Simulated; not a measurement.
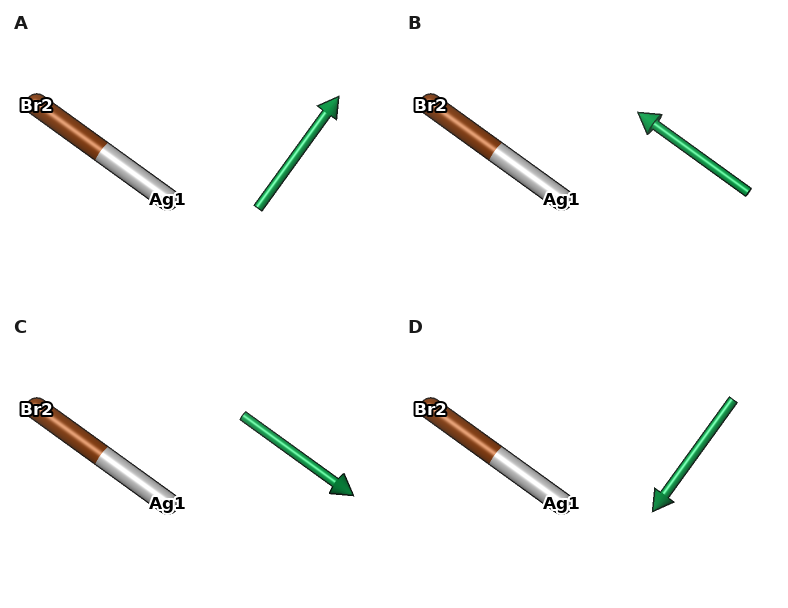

The same molecule four times, each with an arrow. Charge 0, singlet. The geometry was computed by an optimisation with PBE0-D4/def2-TZVP. Properties computed with RKS PBE0-D4/def2-TZVP, core potentials on Ag.

Which arrow points along the dipole moment, from the negative to the positive end?

Answer. C. The dipole moment is 5.46 D; it points from the side of Br2 to the side of Ag1 (the outermost atoms at the two ends).

Run time: the PBE0-D4/def2-TZVP relaxation behind this (2 atoms in its input) took 8 s on 2 threads (processor not recorded). The program was a development build.
